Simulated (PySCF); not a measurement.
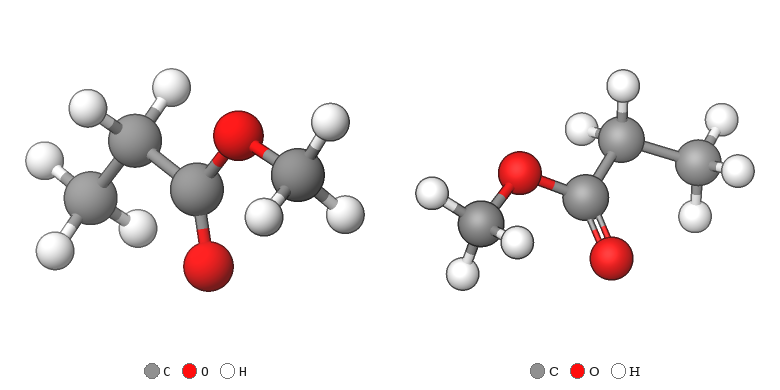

Both panels show the same species.

Computed geometry: PBE0-D3(BJ)/def2-SVP optimisation. No frequency run is at hand to confirm it as a minimum.

Question: What is the molecular formula?

Answer: C₄H₈O₂, 14 atoms: 4 carbon, 8 hydrogen and 2 oxygen.

Question: Write the SMILES.

Answer: CCC(=O)OC

Question: Name functional groups in it.

Answer: Among them: ester.

The parts below concern this one geometry. Atoms keep their numbers from picture to picture.

## Shape

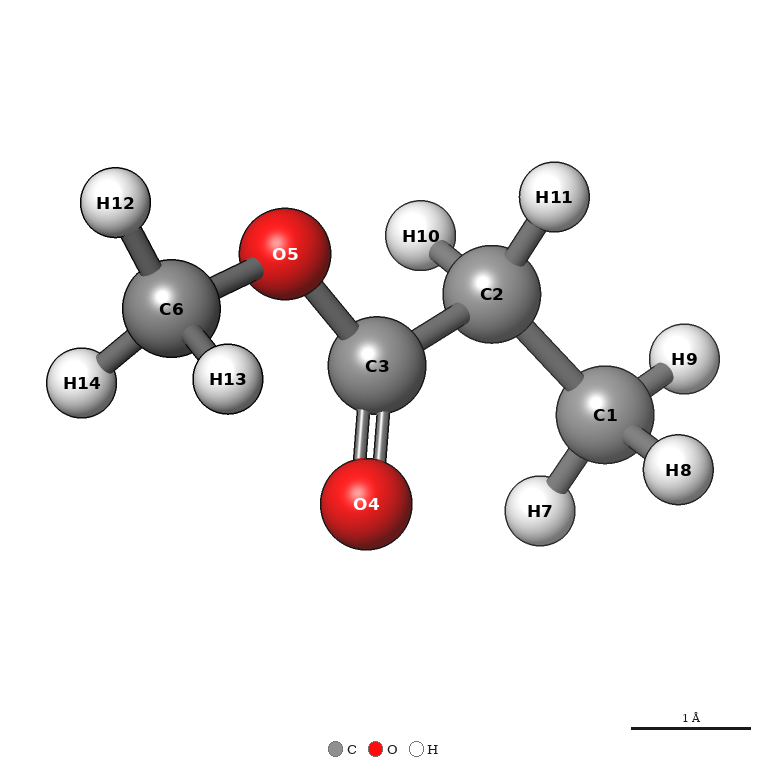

No frequency run is at hand to confirm it as a minimum.

What are the angles C1–C2–C3, C1–C2–H10, C1–C2–H11, C2–C1–H7, C2–C1–H8, C2–C1–H9, C2–C3–O4, C2–C3–O5, C3–C2–H11, C3–O5–C6, O4–C3–O5, O5–C6–H13?

```
    angle  degrees
 C1–C2–C3    113.0
C1–C2–H10    111.7
C1–C2–H11    112.2
 C2–C1–H7    110.9
 C2–C1–H8    111.1
 C2–C1–H9    110.9
 C2–C3–O4    125.6
 C2–C3–O5    111.2
C3–C2–H11    107.5
 C3–O5–C6    115.9
 O4–C3–O5    123.2
O5–C6–H13    111.0
```

## Dipole moment

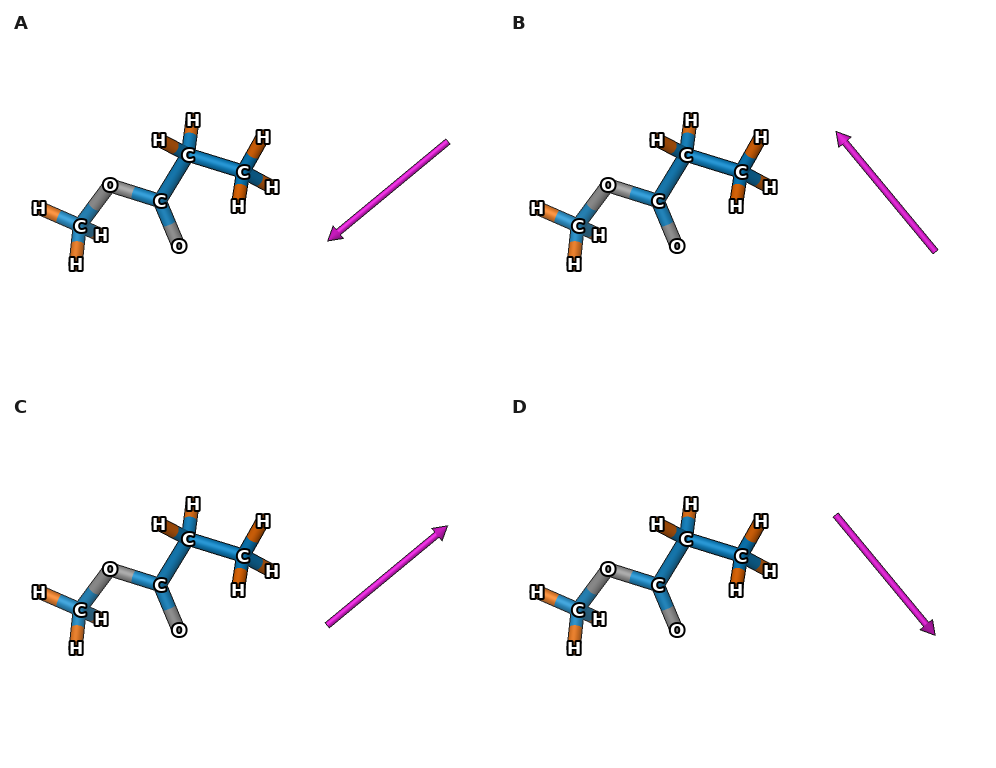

The same molecule four times, each with an arrow. No frequency run is at hand to confirm it as a minimum. Level of theory: B3LYP/pcJ-1, gas phase (PySCF 2.14.0).

Question: Which arrow points along the dipole moment, from the negative to the positive end?

Answer: B. The dipole moment is 1.77 D.

## NMR shielding

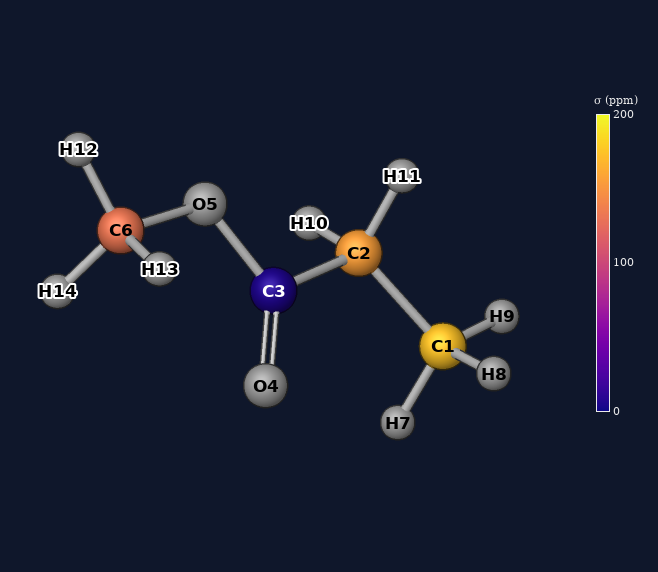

Atoms are coloured by their isotropic NMR shieldings (C only, the others grey). No frequency run is at hand to confirm it as a minimum. Properties computed with GIAO PBE0/pcSseg-1 NMR shielding, non-relativistic, gas phase (PySCF 2.14.0).

Give the isotropic NMR shieldings of the C atoms atom by atom.

```csv
atom,σ (ppm)
C1,174.8
C2,156.1
C3,5.5
C6,132.7
```

## Charges

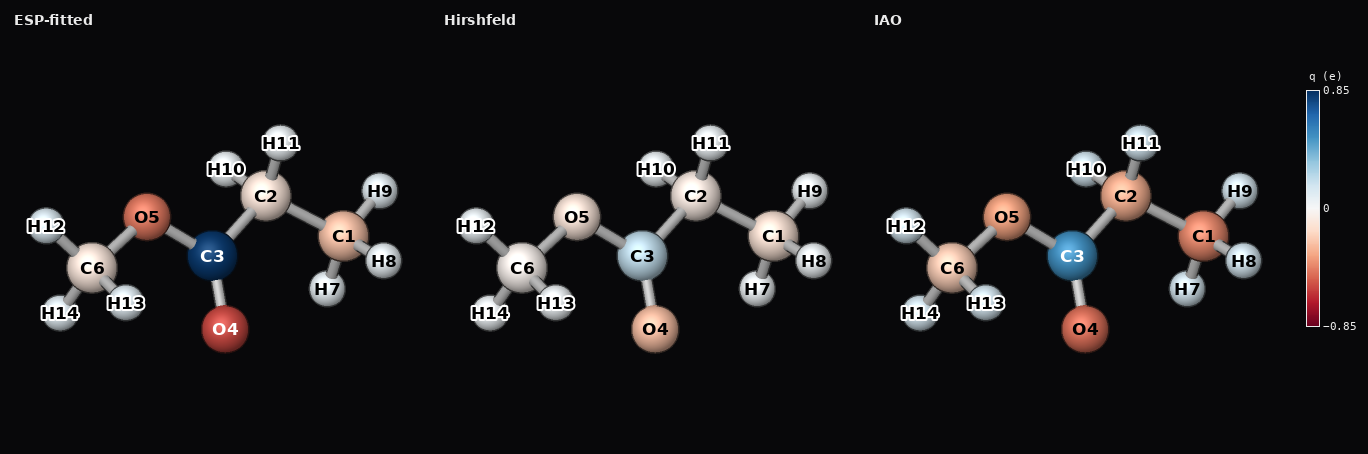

Atomic charges of one calculation by 3 schemes, on one colour scale. No frequency run is at hand to confirm it as a minimum. Method: PBE0/pcSseg-1 (PySCF 2.14.0).

Question: Which scheme gives the most polar picture (largest mean size of the charges)?

Answer: The IAO charges are the largest in size here, and the Hirshfeld charges the smallest.

Question: On which atom do the schemes disagree most?

Answer: On C3 (from 0.22 to 0.82 e).

List the charges (e), one line for each set of equivalent atoms. Atoms whose distances differ by more than 0.02 Å in this geometry are listed apart.

| atom | ESP-fitted | Hirshfeld | IAO |
| --- | --- | --- | --- |
| C1 | −0.24 | −0.12 | −0.41 |
| C2 | −0.10 | −0.07 | −0.30 |
| C3 | 0.82 | 0.22 | 0.52 |
| O4 | −0.56 | −0.25 | −0.47 |
| O5 | −0.45 | −0.11 | −0.34 |
| C6 | −0.09 | −0.04 | −0.21 |
| H7 | 0.07 | 0.04 | 0.15 |
| H8 | 0.07 | 0.04 | 0.15 |
| H9 | 0.08 | 0.04 | 0.14 |
| H10 | 0.05 | 0.05 | 0.16 |
| H11 | 0.05 | 0.05 | 0.16 |
| H12 | 0.12 | 0.05 | 0.16 |
| H13 | 0.10 | 0.05 | 0.15 |
| H14 | 0.10 | 0.05 | 0.15 |

Wall times with 14 atoms in the input: PBE0/pcSseg-1 NMR shielding, 11 s; B3LYP/pcJ-1 indirect spin-spin coupling, 23 s; PBE0-D3(BJ)/def2-SVP geometry optimisation, 41 s. They ran on one thread (processor not recorded). Each time covers all that its run computed.
